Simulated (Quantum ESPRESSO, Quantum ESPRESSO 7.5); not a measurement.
## puckered SnS, 1 layer against a metal electrode, stepped through the charge of the slab

Wanted: a table for puckered SnS, 1 layer against a metal electrode against the charge of the slab, and what can be fitted to it.

Program: Quantum ESPRESSO 7.5. Level of theory: plane-wave DFT, PBE, GBRV ultrasoft pseudopotentials (geometry by pw.x at PBE-D3(BJ), GBRV ultrasoft). Results are calculated unless marked as measured.

### Step 1. The structure

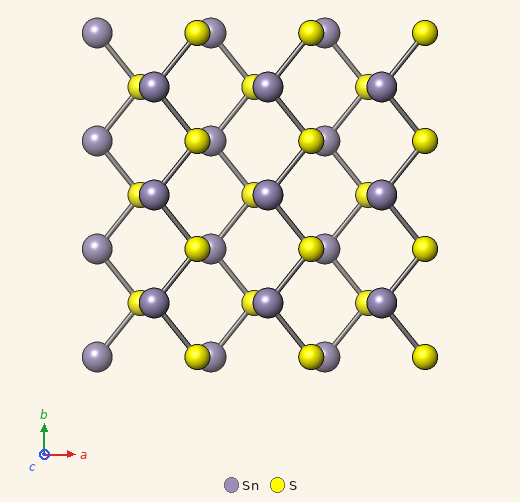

The starting structure, seen from above (tin purple, sulfur yellow). 3×3×1 cells are drawn. Some periodic images of atoms are drawn too.

The cell holds 4 atoms: 2 Sn and 2 S. Cell: a = 4.300 Å, b = 4.080 Å, c = 18.638 Å, α = 90.0°, β = 90.0°, γ = 90.0°. It derives from SnS. Vacuum lies along c.

Set-up: The slab is relaxed neutral under PBE-D3(BJ), then held. ESM with bc3: vacuum below and a metal electrode about 6 Å above the top atoms. Fermi-Dirac smearing of 0.004 Ry and a dense mesh. Charges are set per cell from the starting area.

Members 2, 3, 4.5, 6, 7 and 8 took the same steps and show in the table alone.

### Step 2. Variable-cell relaxation of the reference

What the set-up leaves free in this member is relaxed.

ref.relax.in

```
&control
  prefix = 'ref.relax'
  outdir = './out'
  pseudo_dir = './pseudo'
  nstep = 80
  forc_conv_thr = 0.0004
  calculation = 'vc-relax'
  etot_conv_thr = 1e-06
/
&system
  ibrav = 0
  nat = 4
  ntyp = 2
  ecutwfc = 50
  ecutrho = 250
  vdw_corr = 'grimme-d3'
  dftd3_version = 4
  occupations = 'smearing'
  smearing = 'fd'
  degauss = 0.004
/
&electrons
  conv_thr = 1e-09
  mixing_beta = 0.4
  electron_maxstep = 120
  mixing_mode = 'plain'
/
&ions
/
&cell
  cell_dofree = '2Dxy'
  press_conv_thr = 0.3
/
ATOMIC_SPECIES
  Sn  118.7100  sn_pbe_v1.4.uspp.F.UPF
  S   32.0600  s_pbe_v1.4.uspp.F.UPF
CELL_PARAMETERS angstrom
  4.30000000000000 0.00000000000000 0.00000000000000
  0.00000000000000 4.08000000000000 0.00000000000000
  0.00000000000000 0.00000000000000 18.63760000000000
ATOMIC_POSITIONS crystal
  Sn  0.060000000000 0.000000000000 0.429239816285
  S   0.440000000000 0.500000000000 0.434605313989
  S   0.940000000000 0.000000000000 0.565394686011
  Sn  0.560000000000 0.500000000000 0.570760183715
K_POINTS automatic
  8 8 1 0 0 0
```

Run with:

```console
$ OMP_NUM_THREADS=1 mpirun -n 4 pw.x -nk 4 -in ref.relax.in > ref.relax.out
```

Log:

```text
Program PWSCF v.7.5 starts
[citation notice left out]

     Parallel version (MPI & OpenMP), running on       4 processor cores
     Number of MPI processes:                 4
     Threads/MPI process:                     1

     MPI processes distributed on     1 nodes
[...]
Current dimensions of program PWSCF are:
     Max number of different atomic species (ntypx) = 10
     Max number of k-points (npk) =  40000
     Max angular momentum in pseudopotentials (lmaxx) =  4
     Message from routine setup:
     using ibrav=0 with symmetry is DISCOURAGED, use correct ibrav instead

     K-points division:     npool     =       4
     Subspace diagonalization in iterative solution of the eigenvalue problem:
     a serial algorithm will be used

     G-vector sticks info
     --------------------
     sticks:   dense  smooth     PW     G-vecs:    dense   smooth      PW
     Sum        1255    1007    289               147367   105497   16585

     Using Slab Decomposition

     bravais-lattice index     =            0
     lattice parameter (alat)  =       8.1258  a.u.
     unit-cell volume          =    2206.5573 (a.u.)^3
     number of atoms/cell      =            4
     number of atomic types    =            2
     number of electrons       =        40.00
     number of Kohn-Sham states=           24
     kinetic-energy cutoff     =      50.0000  Ry
     charge density cutoff     =     250.0000  Ry
     scf convergence threshold =      1.0E-09
     mixing beta               =       0.4000
     number of iterations used =            8  plain     mixing
     energy convergence thresh.=      1.0E-06
     force convergence thresh. =      4.0E-04
     press convergence thresh. =      3.0E-01
     Exchange-correlation=  SLA  PW   PBX  PBC
                           (   1   4   3   4   0   0   0)
     nstep                     =           80

     celldm(1)=   8.125822  celldm(2)=   0.000000  celldm(3)=   0.000000
     celldm(4)=   0.000000  celldm(5)=   0.000000  celldm(6)=   0.000000

     crystal axes: (cart. coord. in units of alat)
               a(1) = (   1.000000   0.000000   0.000000 )
               a(2) = (   0.000000   0.948837   0.000000 )
               a(3) = (   0.000000   0.000000   4.334326 )

     reciprocal axes: (cart. coord. in units 2 pi/alat)
               b(1) = (  1.000000  0.000000  0.000000 )
               b(2) = (  0.000000  1.053922  0.000000 )
               b(3) = (  0.000000  0.000000  0.230716 )

     PseudoPot. # 1 for Sn read from file:
     ./pseudo/sn_pbe_v1.4.uspp.F.UPF
     Pseudo is Ultrasoft + core correction, Zval = 14.0
     Generated by new atomic code, or converted to UPF format
     Using radial grid of  891 points,  6 beta functions with:
                l(1) =   0
                l(2) =   0
                l(3) =   1
                l(4) =   1
                l(5) =   2
                l(6) =   2
     Q(r) pseudized with  8 coefficients,  rinner =    1.350   1.350   1.350
                                                       1.350   1.350

     PseudoPot. # 2 for S  read from file:
     ./pseudo/s_pbe_v1.4.uspp.F.UPF
     Pseudo is Ultrasoft + core correction, Zval =  6.0
     Generated by new atomic code, or converted to UPF format
     Using radial grid of  907 points,  6 beta functions with:
                l(1) =   0
                l(2) =   0
                l(3) =   1
                l(4) =   1
                l(5) =   2
                l(6) =   2
     Q(r) pseudized with  8 coefficients,  rinner =    1.300   1.300   1.300
                                                       1.300   1.300

     atomic species   valence    mass     pseudopotential
     Sn               14.00   118.71000     Sn( 1.00)
     S                 6.00    32.06000     S ( 1.00)

      4 Sym. Ops. (no inversion) found ( 2 have fractional translation)

   Cartesian axes

     site n.     atom                  positions (alat units)
         1        Sn     tau(   1) = (   0.0600000   0.0000000   1.8604651  )
         2        S      tau(   2) = (   0.4400000   0.4744186   1.8837209  )
         3        S      tau(   3) = (   0.9400000   0.0000000   2.4506047  )
         4        Sn     tau(   4) = (   0.5600000   0.4744186   2.4738605  )

     --------------------------------------------
     DFT-D3 Dispersion Correction (3-body terms):
     --------------------------------------------
       Reference C6 values for interpolation:

         atom   Coordination number   C6
         S          0.000           268.01
         S          0.995           261.99
         S          1.990           251.62
         Sn         0.000          1255.14
         Sn         0.951          1084.09
         Sn         1.950          1010.83
         Sn         2.926           818.29
         Sn         3.912           672.20

       Values used:

         atom   Coordination number  R0_AB[au]  C6      C8
         Sn         3.673            3.957    688.57  86423.36
         S          3.231            3.128    251.62  12327.25
         S          3.231            3.128    251.62  12327.25
         Sn         3.673            3.957    688.57  86423.36

         Molecular C6 ( Ry / a.u.^6 ) =      7079.92

     number of k points=    25  Fermi-Dirac smearing, width (Ry)=  0.0040
                       cart. coord. in units 2pi/alat
        k(    1) = (   0.0000000   0.0000000   0.0000000), wk =   0.0312500
        k(    2) = (   0.0000000   0.1317402   0.0000000), wk =   0.0625000
        k(    3) = (   0.0000000   0.2634804   0.0000000), wk =   0.0625000
        k(    4) = (   0.0000000   0.3952206   0.0000000), wk =   0.0625000
        k(    5) = (   0.0000000  -0.5269608   0.0000000), wk =   0.0312500
        k(    6) = (   0.1250000   0.0000000   0.0000000), wk =   0.0625000
        k(    7) = (   0.1250000   0.1317402   0.0000000), wk =   0.1250000
        k(    8) = (   0.1250000   0.2634804   0.0000000), wk =   0.1250000
        k(    9) = (   0.1250000   0.3952206   0.0000000), wk =   0.1250000
        k(   10) = (   0.1250000  -0.5269608   0.0000000), wk =   0.0625000
[...]
k(   25) = (  -0.5000000  -0.5269608   0.0000000), wk =   0.0312500

     Dense  grid:   147367 G-vectors     FFT dimensions: (  48,  40, 180)

     Smooth grid:   105497 G-vectors     FFT dimensions: (  40,  36, 160)

     Estimated max dynamical RAM per process >     261.17 MB

     Estimated total dynamical RAM >     936.73 MB

     Check: negative core charge=   -0.000002

     Initial potential from superposition of free atoms

[...]
one-electron contribution =   -1161.42818503 Ry
     hartree contribution      =     592.71787931 Ry
     xc contribution           =    -102.81121497 Ry
     ewald contribution        =     304.72147210 Ry
     DFT-D3 Dispersion         =      -0.06361863 Ry

     convergence has been achieved in   9 iterations

     negative rho (up, down):  4.803E-04 0.000E+00

     Forces acting on atoms (cartesian axes, Ry/au):

     atom    1 type  1   force =    -0.01473986    0.00000000   -0.01347366
     atom    2 type  2   force =     0.01473986    0.00000000    0.00458588
     atom    3 type  2   force =     0.01473986    0.00000000   -0.00458588
     atom    4 type  1   force =    -0.01473986    0.00000000    0.01347366

     Total force =     0.035696     Total SCF correction =     0.000095

     Computing stress (Cartesian axis) and pressure

     negative rho (up, down):  4.803E-04 0.000E+00
          total   stress  (Ry/bohr**3)                   (kbar)     P=        1.17
   0.00002186   0.00000000   0.00000000            3.22        0.00        0.00
   0.00000000   0.00000723   0.00000000            0.00        1.06        0.00
   0.00000000   0.00000000  -0.00000527            0.00        0.00       -0.78

     Energy error            =      2.7E-03 Ry
     Gradient error          =      1.5E-02 Ry/Bohr
     Cell gradient error     =      3.2E+00 kbar

     number of scf cycles    =   3
     number of bfgs steps    =   2

     enthalpy           old  =    -366.8610136445 Ry
     enthalpy           new  =    -366.8636672231 Ry

     CASE: enthalpy          _new < enthalpy          _old

     new trust radius        =       0.0523879054 bohr
     new conv_thr            =       0.0000000004 Ry

     new unit-cell volume =   2220.66799 a.u.^3 (   329.06905 Ang^3 )
     density =      1.52162 g/cm^3

CELL_PARAMETERS (angstrom)
   4.317348146   0.000000000   0.000000000
   0.000000000   4.089591921   0.000000000
   0.000000000   0.000000000  18.637600000

ATOMIC_POSITIONS (crystal)
Sn               0.0489096757        0.0000000000        0.4270388117
S                0.4510903243        0.5000000000        0.4351334899
S                0.9510903243        0.0000000000        0.5648665101
Sn               0.5489096757        0.5000000000        0.5729611883

[...]
NEW-OLD atomic charge density approx. for the potential
     New effective cutoffs (rho, wfc):  249.70   49.99

     Check: negative core charge=   -0.000002

     negative rho (up, down):  4.702E-04 0.000E+00

     total cpu time spent up to now is      191.3 secs

     per-process dynamical memory:   146.3 Mb

[...]
!    total energy              =    -366.86638937 Ry
[...]
Total force =     0.022348     Total SCF correction =     0.000015
[...]
number of bfgs steps    =   3
[...]
new trust radius        =       0.0786495606 bohr
[...]
!    total energy              =    -366.86825589 Ry
[...]
Total force =     0.010384     Total SCF correction =     0.000007
[...]
number of bfgs steps    =   4
[...]
new trust radius        =       0.0249765214 bohr
[...]
!    total energy              =    -366.86856076 Ry
[...]
Total force =     0.009575     Total SCF correction =     0.000022
[...]
number of bfgs steps    =   5
[...]
new trust radius        =       0.0374615678 bohr
[...]
!    total energy              =    -366.87254104 Ry
[...]
Total force =     0.000978     Total SCF correction =     0.000005
[...]
number of bfgs steps    =  24
[...]
new trust radius        =       0.0058951682 bohr
[...]
Self-consistent Calculation

     iteration #  1     ecut=    50.00 Ry     beta= 0.40
     Davidson diagonalization with overlap
     ethr =  1.00E-06,  avg # of iterations =  5.3

     Threshold (ethr) on eigenvalues was too large:
     Diagonalizing with lowered threshold

     Davidson diagonalization with overlap
     ethr =  2.47E-08,  avg # of iterations =  6.0

     negative rho (up, down):  2.705E-04 0.000E+00

     total cpu time spent up to now is     1579.3 secs

     total energy              =    -366.87254643 Ry
     estimated scf accuracy    <       0.00000771 Ry

[...]
iteration # 11     ecut=    50.00 Ry     beta= 0.40
[...]
negative rho (up, down):  2.701E-04 0.000E+00

[...]
End of self-consistent calculation

          k = 0.0000 0.0000 0.0000 ( 13205 PWs)   bands (ev):

   -21.5593 -21.5531 -21.5373 -21.5325 -21.5216 -21.4920 -21.4819 -21.4788
   -21.4680 -21.4646 -14.0528 -12.4231  -6.9252  -4.6098  -4.4523  -3.8121
    -3.7352  -2.3413  -2.3162  -0.5405   0.8540   2.9876   3.1918   3.9279

          k = 0.0000 0.1339 0.0000 ( 13195 PWs)   bands (ev):

   -21.5559 -21.5504 -21.5392 -21.5350 -21.5189 -21.4920 -21.4823 -21.4776
   -21.4695 -21.4647 -13.9590 -12.4085  -7.1668  -5.1336  -4.3477  -3.7157
    -3.5463  -2.2804  -1.8795  -0.6690   1.0149   2.9732   3.3664   3.4625

          k = 0.0000 0.2678 0.0000 ( 13171 PWs)   bands (ev):

   -21.5485 -21.5446 -21.5431 -21.5402 -21.5129 -21.4925 -21.4832 -21.4744
   -21.4737 -21.4645 -13.6910 -12.4098  -7.6308  -6.1122  -4.0352  -3.4032
    -3.1307  -2.1266  -1.1417  -1.0182   1.4629   1.8791   2.7625   3.3455

          k = 0.0000 0.4017 0.0000 ( 13114 PWs)   bands (ev):

   -21.5476 -21.5464 -21.5406 -21.5387 -21.5057 -21.4947 -21.4826 -21.4777
   -21.4699 -21.4644 -13.2945 -12.5401  -7.8836  -7.0360  -3.5603  -2.9811
    -2.7156  -2.0848  -1.3238  -0.6384   1.0051   2.0994   2.1359   2.4304

          k = 0.0000-0.5357 0.0000 ( 13126 PWs)   bands (ev):

   -21.5489 -21.5489 -21.5375 -21.5375 -21.4995 -21.4995 -21.4806 -21.4806
   -21.4661 -21.4661 -12.8641 -12.8641  -7.6787  -7.6787  -3.0500  -3.0500
    -2.3489  -2.3489  -1.0127  -1.0127   1.3727   1.3727   2.2024   2.2024

          k = 0.1311 0.0000 0.0000 ( 13209 PWs)   bands (ev):

   -21.5573 -21.5515 -21.5387 -21.5341 -21.5188 -21.4918 -21.4813 -21.4789
   -21.4684 -21.4659 -13.9651 -12.4194  -7.1776  -5.1813  -4.3128  -3.6216
    -3.5789  -2.2503  -1.8577  -0.6877   1.0227   2.9382   3.3791   3.3965

[...]
the Fermi energy is     0.1986 ev

!    total energy              =    -366.87254836 Ry
     estimated scf accuracy    <          4.7E-12 Ry
     smearing contrib. (-TS)   =      -0.00000003 Ry
     internal energy E=F+TS    =    -366.87254833 Ry

     The total energy is F=E-TS. E is the sum of the following terms:
     one-electron contribution =   -1190.33141963 Ry
     hartree contribution      =     607.78103600 Ry
     xc contribution           =    -102.83123828 Ry
     ewald contribution        =     318.57606988 Ry
     DFT-D3 Dispersion         =      -0.06699631 Ry

     convergence has been achieved in  11 iterations

     negative rho (up, down):  2.701E-04 0.000E+00

     Forces acting on atoms (cartesian axes, Ry/au):

     atom    1 type  1   force =    -0.00044245    0.00000000    0.00014737
     atom    2 type  2   force =     0.00044245    0.00000000   -0.00000831
     atom    3 type  2   force =     0.00044245    0.00000000    0.00000831
     atom    4 type  1   force =    -0.00044245    0.00000000   -0.00014737

     Total force =     0.000909     Total SCF correction =     0.000014

     Computing stress (Cartesian axis) and pressure

     negative rho (up, down):  2.701E-04 0.000E+00
          total   stress  (Ry/bohr**3)                   (kbar)     P=       -1.29
   0.00000087   0.00000000   0.00000000            0.13        0.00        0.00
   0.00000000  -0.00000054   0.00000000            0.00       -0.08        0.00
   0.00000000   0.00000000  -0.
```

Run time: 33 min. Hardware: 4 MPI ranks of Arm Neoverse V1, shared host; peak memory 1.1 GiB; 2.2 h of CPU time.

Step by step (22 of 31):

```
step  energy less that of the first step (eV)  largest force (eV/Å)  volume (Å³)
   1                                   0.0000                0.8151       326.98
   2                                  -0.0424                0.6649       327.70
   4                                  -0.1155                0.3115       329.07
   5                                  -0.1409                0.1791       329.69
   7                                  -0.1513                0.1538       328.30
   8                                  -0.1602                0.1111       325.80
  10                                  -0.1790                0.1831       316.57
  11                                  -0.1857                0.1910       312.88
  12                                  -0.1906                0.1408       310.65
  14                                  -0.1945                0.0250       309.22
  15                                  -0.1949                0.0239       308.58
  17                                  -0.1954                0.0318       307.57
  18                                  -0.1959                0.0333       307.02
  20                                  -0.1977                0.0310       305.74
  21                                  -0.1986                0.0279       305.56
  22                                  -0.1989                0.0223       306.05
  24                                  -0.1992                0.0130       306.80
  25                                  -0.1992                0.0130       306.82
  27                                  -0.1995                0.0100       306.69
  28                                  -0.1996                0.0067       306.49
  30                                  -0.1996                0.0005       306.31
  31                                  -0.1544                0.0005       306.31
```

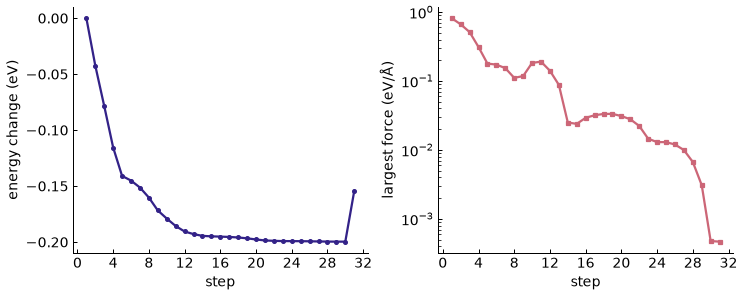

Energy and largest force along the relaxation.

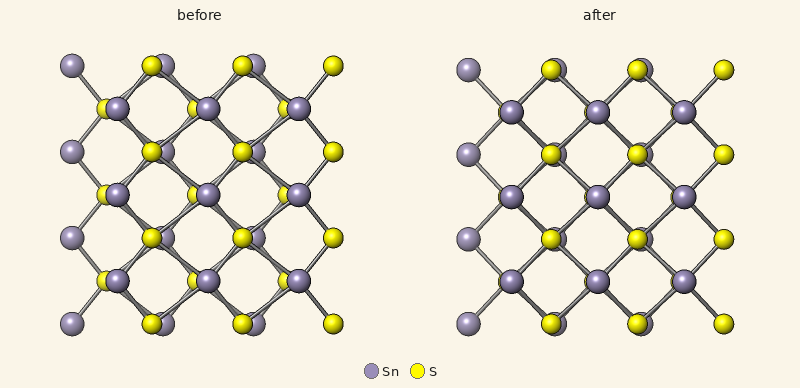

Before and after, at one scale.

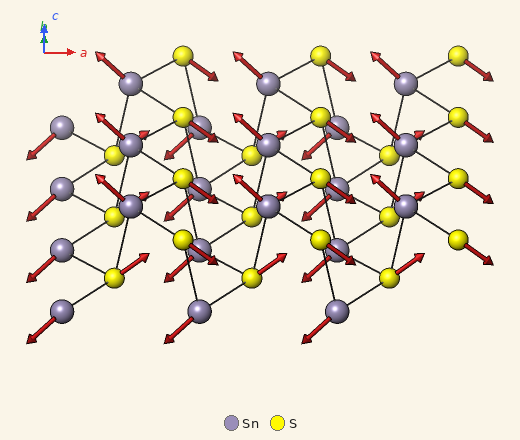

Displacements in the relaxation, exaggerated, measured against the changing cell; the longest in the cell stands for 0.23 Å. 3×3×1 cells are drawn. Some periodic images of atoms are drawn too.

```
cell as run  before  after  change
      a (Å)   4.300  4.093  -4.8 %
      b (Å)   4.080  4.016  -1.6 %
```

The atoms that moved most (Å, along periodic axes as changes of fractional coordinates times the final cell, across vacuum about the mean position):

```
atom      dx     dy      dz  length
 Sn4  -0.162  0.000   0.166   0.232
 Sn1  -0.162  0.000  -0.166   0.232
  S3   0.162  0.000  -0.130   0.208
  S2   0.162  0.000   0.130   0.208
```

The relaxed structure:

```xyz
4
Lattice="4.0927 0.0000 0.0000 0.0000 4.0157 0.0000 0.0000 0.0000 18.6376" Properties=species:S:1:pos:R:3
Sn    0.0838    0.0000    7.8338
S     1.9625    2.0079    8.2304
S     4.0088    0.0000   10.4072
Sn    2.1301    2.0079   10.8038
```

 The last row is no step: it is a fresh SCF in the final cell with a new plane-wave basis, +45 meV from the row before, a sign that the cell is biased by the basis (Pulay stress).

Numbers from this step:

```
free energy  : -4991.5104 eV
Fermi energy : 0.2134 eV
```

[end of part 1 of 3]

[Logs are printed without paths, hosts, clocks, repeated set-up lines and the standing remarks that a program may print on its own settings, such as how far it seeks lower states.]

[Hosts, paths, dates, database ids (printed as entryN), source tags and the programs' standing remarks are cut or masked in the printed files.]

[Maps of the electrostatic potential energy from the unnamed code leave out the sawtooth potential of an applied field or a dipole correction, so their vacuum need not be flat; planar profiles and work functions include it.]
